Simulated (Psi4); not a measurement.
# CBrClF2 (SMILES FC(F)(Cl)Br): M06-2X/cc-pVDZ

What is the energy change on altering one bond length of CBrClF2 at M06-2X/cc-pVDZ? 

Program for the calculation: Psi4 1.11.

3 further runs of the same task are left out: 2 that didn't finish, 1 set aside as unsound or not needed.

## 1. The molecule

CBrClF2: 5 atoms, total charge 0, spin state singlet. As SMILES, `FC(F)(Cl)Br`. Geometry: relaxed at PBE0-D4/def2-TZVP.

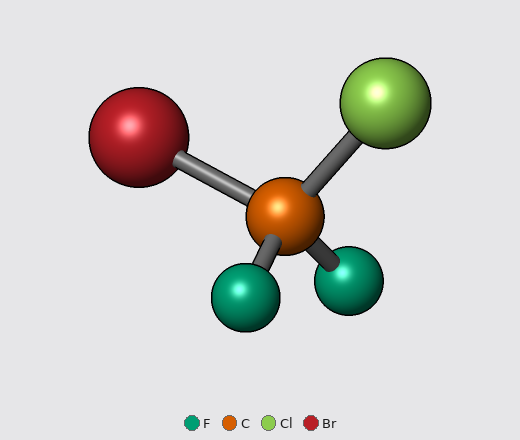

The structure, seen from a chosen angle (fluorine teal, carbon orange, chlorine green, bromine red).

## 2. Energy and forces at M06-2X/cc-pVDZ

File job.json:

```json
{
 "schema_name": "qcschema_input",
 "schema_version": 1,
 "molecule": {
  "schema_name": "qcschema_molecule",
  "schema_version": 2,
  "symbols": ["F", "C", "F", "Cl", "Br"],
  "geometry": [-2.09665114, 0.04686521, 1.53653631, -0.03741658, -0.16459515, 0.12680062, 1.55637844, -1.6960292, 1.30466692, -0.84055018, -1.45622295, -2.8200383, 1.51253679, 3.13089824, -0.22620022],
  "molecular_charge": 0,
  "molecular_multiplicity": 1,
  "fix_symmetry": "c1"
 },
 "driver": "gradient",
 "model": {
  "method": "m06-2x",
  "basis": "cc-pVDZ"
 },
 "keywords": {
  "reference": "rks",
  "puream": true,
  "e_convergence": 1e-09,
  "d_convergence": 1e-08,
  "scf_type": "pk",
  "dft_radial_points": 99,
  "dft_spherical_points": 590
 }
}
```

Started as:

```console
$ psi4 --qcschema job.json -n 1 --memory 1600MB
```

stdout:

```text
[...]
  Running in c1 symmetry.
[...]
  Nuclear repulsion =  442.820372611977007
[...]
  Multiplicity = 1
[...]
  Nalpha       = 38
  Nbeta        = 38
[...]
    Number of basis functions: 87
[...]
   @RKS iter   1: -3271.87440410894897   -1.37543e+00   8.23565e-03 ADIIS/DIIS
[...]
   @RKS iter  11: -3272.07161137256116   -8.18545e-12   7.74072e-09 DIIS
[...]
    Orbital Energies [Eh]
    ---------------------
    Doubly Occupied:
       1A   -485.431018     2A   -102.696726     3A    -63.423536
       4A    -57.244983     5A    -57.242418     6A    -57.242395
       7A    -25.319281     8A    -25.319265     9A    -10.833103
      10A     -9.844160    11A     -9.073868    12A     -7.565832
      13A     -7.558099    14A     -7.558077    15A     -6.898130
      16A     -6.886828    17A     -6.886775    18A     -2.925971
      19A     -2.921908    20A     -2.921867    21A     -2.911830
      22A     -2.911827    23A     -1.473042    24A     -1.402826
      25A     -1.005896    26A     -0.914856    27A     -0.789831
      28A     -0.699591    29A     -0.663887    30A     -0.658160
      31A     -0.574831    32A     -0.544572    33A     -0.537355
      34A     -0.455125    35A     -0.421858    36A     -0.419295
[...]
  @RKS Final Energy: -3272.07161137256116
   => Energetics <=
    Nuclear Repulsion Energy =            442.8203726119770067
    One-Electron Energy =               -5428.9399523649390176
    Two-Electron Energy =                1783.0492771275100949
    DFT Exchange-Correlation Energy =     -69.0013087471093485
    Empirical Dispersion Energy =           0.0000000000000000
    VV10 Nonlocal Energy =                  0.0000000000000000
    Total Energy =                      -3272.0716113725607102
[...]
 Multipole Moments:
 ------------------------------------------------------------------------------------
     Multipole            Electronic (a.u.)      Nuclear  (a.u.)        Total (a.u.)
 ------------------------------------------------------------------------------------
 L = 1.  Multiply by 2.5417464519 to convert [e a0] to [Debye]
 Dipole X            :          3.2168404           -3.1939922            0.0228481
 Dipole Y            :          6.5925763           -6.5277721            0.0648042
 Dipole Z            :          1.1280065           -1.2539933           -0.1259867
 Magnitude           :                                                    0.1435071
[...]
  -Total Gradient:
     Atom            X                  Y                   Z
    ------   -----------------  -----------------  -----------------
       1        0.001709613959    -0.000334924688    -0.001056129848
       2       -0.000785218484    -0.001222533160    -0.002748211812
       3       -0.001421681415     0.001150731135    -0.000854545249
       4        0.001539468080     0.002570124268     0.004843389101
       5       -0.001003026706    -0.002068100213    -0.000286176899
[...]
```

The result, in JSON:

```text
{
 "driver": "gradient",
 "model": {
  "method": "m06-2x",
  "basis": "cc-pVDZ"
 },
 "success": true,
 "return_result": [0.001709613958645717, -0.0003349246881046222, -0.0010561298480214337, -0.0007852184838045215, -0.0012225331600971556, -0.0027482118120272514, -0.0014216814147733486, 0.0011507311350884564, -0.000854545249124608, 0.0015394680796458685, 0.00257012426833738, 0.004843389100743722, -0.0010030267064680513, -0.0020681002134026044, -0.0002861768989736394],
 "properties": {
  "calcinfo_nbasis": 87,
  "calcinfo_nmo": 87,
  "calcinfo_nalpha": 38,
  "calcinfo_nbeta": 38,
  "calcinfo_natom": 5,
  "nuclear_repulsion_energy": 442.820372611977,
  "return_energy": -3272.071611372561,
  "return_gradient": [0.001709613958645717, -0.0003349246881046222, -0.0010561298480214337, -0.0007852184838045215, -0.0012225331600971556, -0.0027482118120272514, -0.0014216814147733486, 0.0011507311350884564, -0.000854545249124608, 0.0015394680796458685, 0.00257012426833738, 0.004843389100743722, -0.0010030267064680513, -0.0020681002134026044, -0.0002861768989736394],
  "scf_one_electron_energy": -5428.939952364939,
  "scf_two_electron_energy": 1783.04927712751,
  "scf_xc_energy": -69.00130874710935,
  "scf_dipole_moment": [0.022848136629811666, 0.06480421177521123, -0.12598672515107978],
  "scf_total_energy": -3272.071611372561,
  "scf_total_gradient": [0.001709613958645717, -0.0003349246881046222, -0.0010561298480214337, -0.0007852184838045215, -0.0012225331600971556, -0.0027482118120272514, -0.0014216814147733486, 0.0011507311350884564, -0.000854545249124608, 0.0015394680796458685, 0.00257012426833738, 0.004843389100743722, -0.0010030267064680513, -0.0020681002134026044, -0.0002861768989736394],
  "scf_iterations": 11
 }
}
```

Run time: 2.6 min. Hardware: 1 thread of AMD EPYC 7R43 (Zen 3), shared host; peak memory 1 GiB.

## 3. The distorted shape

File cbrclf2.py:

```python
import psi4

psi4.set_memory(1600000000)
psi4.set_num_threads(1)
psi4.set_output_file('cbrclf2.out', False)

geom = psi4.geometry("""
0 1
F     -1.436393     0.058368     1.036888
C     -0.019800    -0.087100     0.067100
F      0.823600    -0.897500     0.690400
Cl    -0.444800    -0.770600    -1.492300
Br     0.800400     1.656800    -0.119700
symmetry c1
no_reorient
no_com
""")

psi4.set_options({
    'reference': 'rks',
    'puream': True,
    'e_convergence': 1e-09,
    'd_convergence': 1e-08,
    'scf_type': 'pk',
    'dft_radial_points': 99,
    'dft_spherical_points': 590,
})

e_tot, wfn = psi4.gradient('m06-2x/cc-pVDZ', return_wfn=True)
psi4.oeprop(wfn, 'MULLIKEN_CHARGES', 'QUADRUPOLE', 'DIPOLE', title='M06-2X')
print('gradient / Eh bohr^-1')
print(e_tot.np.round(6))
print(f'energy = {wfn.energy():.10f} Eh')
```

Started as:

```console
$ python cbrclf2.py
```

cbrclf2.out:

```text
[...]
  Running in c1 symmetry.
[...]
  Nuclear repulsion =  425.321505165010137
[...]
  Multiplicity = 1
[...]
  Nalpha       = 38
  Nbeta        = 38
[...]
    Number of basis functions: 87
[...]
   @RKS iter   1: -3271.77495346148589   -1.71437e+00   8.84062e-03 ADIIS/DIIS
[...]
   @RKS iter  13: -3272.01185098762926   -9.54969e-12   4.93109e-09 DIIS
[...]
  @RKS Final Energy: -3272.01185098762926
   => Energetics <=
    Nuclear Repulsion Energy =            425.3215051650101373
    One-Electron Energy =               -5393.8522354412507411
    Two-Electron Energy =                1765.4513407396379989
    DFT Exchange-Correlation Energy =     -68.9324614510271658
    Empirical Dispersion Energy =           0.0000000000000000
    VV10 Nonlocal Energy =                  0.0000000000000000
    Total Energy =                      -3272.0118509876292592
[...]
  -Total Gradient:
     Atom            X                  Y                   Z
    ------   -----------------  -----------------  -----------------
       1       -0.091403341076     0.010763813727     0.061505652450
       2        0.047362668260    -0.004388720557    -0.037863219263
       3        0.024117593874    -0.011453849940    -0.001094829265
       4        0.007409504792    -0.003688379271    -0.015236027464
       5        0.012563615632     0.008846844121    -0.007369069869
[...]
 Multipole Moments:
 ------------------------------------------------------------------------------------
     Multipole            Electronic (a.u.)      Nuclear  (a.u.)        Total (a.u.)
 ------------------------------------------------------------------------------------
 L = 1.  Multiply by 2.5417464519 to convert [e a0] to [Debye]
 Dipole X            :        -27.3996102           28.0028367            0.6032264
 Dipole Y            :        -69.4633805           69.5665105            0.1031300
 Dipole Z            :         25.1237429          -25.7199436           -0.5962007
 Magnitude           :                                                    0.8543847
 L = 2.  Multiply by 1.3450342976 to convert [e a0^2] to [Debye ang]
 Quadrupole XX       :       -215.5665474          180.2031942          -35.3633533
 Quadrupole XY       :       -158.9496648          160.1398604            1.1901957
[...]
  Mulliken Charges: (a.u.)
   Center  Symbol    Alpha    Beta     Spin     Total
       1     F     4.65136  4.65136  0.00000 -0.30272
       2     C     2.87194  2.87194  0.00000  0.25613
       3     F     4.54846  4.54846  0.00000 -0.09692
       4    CL     8.46864  8.46864  0.00000  0.06273
       5    BR    17.45961 17.45961  0.00000  0.08078
   Total alpha = 38.00000, Total beta = 38.00000, Total charge =  0.00000
```

The script printed:

```text
gradient / Eh bohr^-1
[[-0.091403  0.010764  0.061506]
 [ 0.047363 -0.004389 -0.037863]
 [ 0.024118 -0.011454 -0.001095]
 [ 0.00741  -0.003688 -0.015236]
 [ 0.012564  0.008847 -0.007369]]
energy = -3272.0118509876 Eh
```

Wall time 2.6 min (1 thread of AMD EPYC 7R43 (Zen 3), shared host); peak memory 1.2 GiB.

## 4. Results

Level: M06-2X/cc-pVDZ.

| quantity | value |
| --- | --- |
| first shape: total energy | -3272.07161 Eh |
| first shape: dipole moment | 0.36 D |
| first shape: HOMO energy | -10.03 eV |
| first shape: LUMO energy | -0.20 eV |
| first shape: HOMO–LUMO gap | 9.84 eV |
| first shape: largest force on an atom | 0.293 eV/Å |
| distorted shape: total energy | -3272.01185 Eh |
| distorted shape: dipole moment | 2.17 D |
| distorted shape: HOMO energy | -10.41 eV |
| distorted shape: LUMO energy | -1.26 eV |
| distorted shape: HOMO–LUMO gap | 9.14 eV |
| distorted shape: largest force on an atom | 5.692 eV/Å |
| energy change with the F1–C2 bond stretched from 1.325 to 1.723 Å | 1.626 eV |

**Reading.** With the F1–C2 bond stretched from 1.325 to 1.723 Å the energy rises by 1.63 eV (157 kJ/mol). The first shape isn't relaxed at this level, so the change isn't measured from a minimum. The largest force (first shape) is 0.29 eV/Å: the shape isn't a stationary point for this species at this level.
